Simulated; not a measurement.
# BClH4Si: interaction energy of a dimer with the counterpoise correction

How strongly do two molecules of BClH4Si bind, and how much of that is basis error? Wanted for BClH4Si: the interaction energy of a dimer with the counterpoise correction.

Computed with an electronic-structure code through its Python package. Level of theory: MP2/def2-SVP.

## 1. Starting point

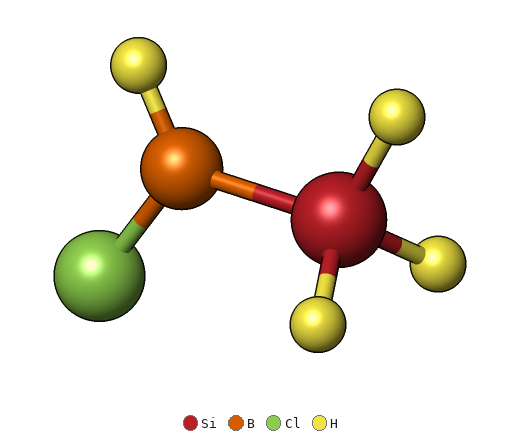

The structure that the script starts from, seen from a chosen angle (silicon red, boron orange, chlorine green, hydrogen yellow).

The script holds or builds the structure itself.

## 2. The script

dimer_bclh4si.py

```python
'''Interaction energy of two BClH4Si molecules, with the counterpoise correction.'''

import dft as az

BASIS_SET = 'def2-SVP'
METHOD = 'mp2'

FIRST = [
    ('Si', (-0.6132, 0.4766, -0.2724)),
    ('B', (0.8607, -0.5712, 0.5298)),
    ('Cl', (1.5559, -1.8603, -0.3251)),
    ('H', (-1.7986, -0.3457, -0.5523)),
    ('H', (-0.2382, 1.0891, -1.5541)),
    ('H', (-1.0813, 1.578, 0.577)),
    ('H', (1.3146, -0.3666, 1.5971)),
]
SECOND = [
    ('Si', (3.1407, 1.7261, -0.3351)),
    ('B', (3.7878, 3.4154, -1.1358)),
    ('Cl', (3.7205, 3.6456, -2.8146)),
    ('H', (3.8934, 0.5561, -0.8088)),
    ('H', (1.7327, 1.4531, -0.6537)),
    ('H', (3.2339, 1.6962, 1.1291)),
    ('H', (4.2358, 4.3125, -0.5181)),
]

def energy(atoms, ghosts=()):
    molecule = az.Crystal.molecule()
    for symbol, xyz in atoms:
        molecule = molecule.atom(symbol, xyz)
    calc = (
        molecule.calculation()
        .basis(gaussian=BASIS_SET)  # the orbital basis, by name
        .correlation(METHOD)  # correlation on top of the mean field
        .scf(lower_state_search='standard')
    )
    deck = calc.input()
    if ghosts:
        deck = deck.set(az.key.basis.gaussian.ghost_atoms, [{'symbol': s, 'position_ang': list(xyz)} for s, xyz in ghosts])
    return az.Session.from_dict(deck).plan().execute().report['free_energy_ev']


def main() -> None:
    # ghost atoms carry the functions of the partner
    both = energy(FIRST + SECOND)
    alone = energy(FIRST) + energy(SECOND)
    ghosted = energy(FIRST, SECOND) + energy(SECOND, FIRST)
    print(f'dimer {both:.6f} eV')
    print(f'interaction, uncorrected   {(both - alone):8.3f} eV')
    print(f'interaction, counterpoise  {(both - ghosted):8.3f} eV')
    print(f'basis-set superposition    {(alone - ghosted):8.3f} eV')


if __name__ == '__main__':
    main()
```

## 3. What the engine is handed

The package turns the script's settings into the engine's input (first run):

```yaml
crystal:
  periodic: [false, false, false]
  atoms:
    - { symbol: Si, position_ang: [-0.6132, 0.4766, -0.2724] }
    - { symbol: B, position_ang: [0.8607, -0.5712, 0.5298] }
    - { symbol: Cl, position_ang: [1.5559, -1.8603, -0.3251] }
    - { symbol: H, position_ang: [-1.7986, -0.3457, -0.5523] }
    - { symbol: H, position_ang: [-0.2382, 1.0891, -1.5541] }
    - { symbol: H, position_ang: [-1.0813, 1.578, 0.577] }
    - { symbol: H, position_ang: [1.3146, -0.3666, 1.5971] }
    - { symbol: Si, position_ang: [3.1407, 1.7261, -0.3351] }
    - { symbol: B, position_ang: [3.7878, 3.4154, -1.1358] }
    - { symbol: Cl, position_ang: [3.7205, 3.6456, -2.8146] }
    - { symbol: H, position_ang: [3.8934, 0.5561, -0.8088] }
    - { symbol: H, position_ang: [1.7327, 1.4531, -0.6537] }
    - { symbol: H, position_ang: [3.2339, 1.6962, 1.1291] }
    - { symbol: H, position_ang: [4.2358, 4.3125, -0.5181] }
basis:
  gaussian:
    orbitals: def2-SVP
correlation:
  method: mp2
scf:
  lower_state_search: standard
```

## 4. The run

Command:

```console
python dimer_bclh4si.py
```

The log of the run:

```text
dimer -42205.784742 eV
interaction, uncorrected      0.048 eV
interaction, counterpoise     0.141 eV
basis-set superposition       0.094 eV
```

Wall time 9.7 s (1 thread of Arm Neoverse V2, shared host); peak memory 0.36 GiB.

## 5. Inputs of later runs

The engine's inputs for some of the other runs:

Run 2, against run 1:

```diff
@@ -11,7 +10,0 @@
-    - { symbol: Si, position_ang: [3.1407, 1.7261, -0.3351] }
-    - { symbol: B, position_ang: [3.7878, 3.4154, -1.1358] }
-    - { symbol: Cl, position_ang: [3.7205, 3.6456, -2.8146] }
-    - { symbol: H, position_ang: [3.8934, 0.5561, -0.8088] }
-    - { symbol: H, position_ang: [1.7327, 1.4531, -0.6537] }
-    - { symbol: H, position_ang: [3.2339, 1.6962, 1.1291] }
-    - { symbol: H, position_ang: [4.2358, 4.3125, -0.5181] }
```

Run 4, against run 1:

```diff
@@ -11,7 +10,0 @@
-    - { symbol: Si, position_ang: [3.1407, 1.7261, -0.3351] }
-    - { symbol: B, position_ang: [3.7878, 3.4154, -1.1358] }
-    - { symbol: Cl, position_ang: [3.7205, 3.6456, -2.8146] }
-    - { symbol: H, position_ang: [3.8934, 0.5561, -0.8088] }
-    - { symbol: H, position_ang: [1.7327, 1.4531, -0.6537] }
-    - { symbol: H, position_ang: [3.2339, 1.6962, 1.1291] }
-    - { symbol: H, position_ang: [4.2358, 4.3125, -0.5181] }
@@ -20,0 +14,8 @@
+    ghost_atoms:
+      - { symbol: Si, position_ang: [3.1407, 1.7261, -0.3351] }
+      - { symbol: B, position_ang: [3.7878, 3.4154, -1.1358] }
+      - { symbol: Cl, position_ang: [3.7205, 3.6456, -2.8146] }
+      - { symbol: H, position_ang: [3.8934, 0.5561, -0.8088] }
+      - { symbol: H, position_ang: [1.7327, 1.4531, -0.6537] }
+      - { symbol: H, position_ang: [3.2339, 1.6962, 1.1291] }
+      - { symbol: H, position_ang: [4.2358, 4.3125, -0.5181] }
```

Run 5, against run 1:

```diff
@@ -4,7 +3,0 @@
-    - { symbol: Si, position_ang: [-0.6132, 0.4766, -0.2724] }
-    - { symbol: B, position_ang: [0.8607, -0.5712, 0.5298] }
-    - { symbol: Cl, position_ang: [1.5559, -1.8603, -0.3251] }
-    - { symbol: H, position_ang: [-1.7986, -0.3457, -0.5523] }
-    - { symbol: H, position_ang: [-0.2382, 1.0891, -1.5541] }
-    - { symbol: H, position_ang: [-1.0813, 1.578, 0.577] }
-    - { symbol: H, position_ang: [1.3146, -0.3666, 1.5971] }
@@ -20,0 +14,8 @@
+    ghost_atoms:
+      - { symbol: Si, position_ang: [-0.6132, 0.4766, -0.2724] }
+      - { symbol: B, position_ang: [0.8607, -0.5712, 0.5298] }
+      - { symbol: Cl, position_ang: [1.5559, -1.8603, -0.3251] }
+      - { symbol: H, position_ang: [-1.7986, -0.3457, -0.5523] }
+      - { symbol: H, position_ang: [-0.2382, 1.0891, -1.5541] }
+      - { symbol: H, position_ang: [-1.0813, 1.578, 0.577] }
+      - { symbol: H, position_ang: [1.3146, -0.3666, 1.5971] }
```

## 6. The runs side by side

The 5 runs, in the order started:

```
run      system  ghost atoms  energy (eV)  iterations in all  CPU time (s)
  1  B2Cl2H8Si2      not set  -42205.7847                 12           4.3
  2     BClH4Si      not set  -21102.9163                 11          0.48
  3     BClH4Si      not set  -21102.9162                 11          0.47
  4     BClH4Si  a list of 7  -21102.9719                 11             2
  5     BClH4Si  a list of 7  -21102.9542                 11             2
```

Totals carry meaning only in balanced differences at one level of theory.

## 7. Results

| quantity | value |
| --- | --- |
| interaction energy, uncorrected | 0.048 eV |
| interaction energy, counterpoise | 0.141 eV |
| runs compared | 5 |

In words: The pair is unbound at this geometry and level. Uncorrected it is 0.048 eV, with the counterpoise correction 0.141 eV; the difference, 0.09 eV, is the superposition error. The pose is repulsive. The dimer is a generated trial pose of unrelaxed monomers, not a minimum, so the figure is no binding energy, and the basis set is small.
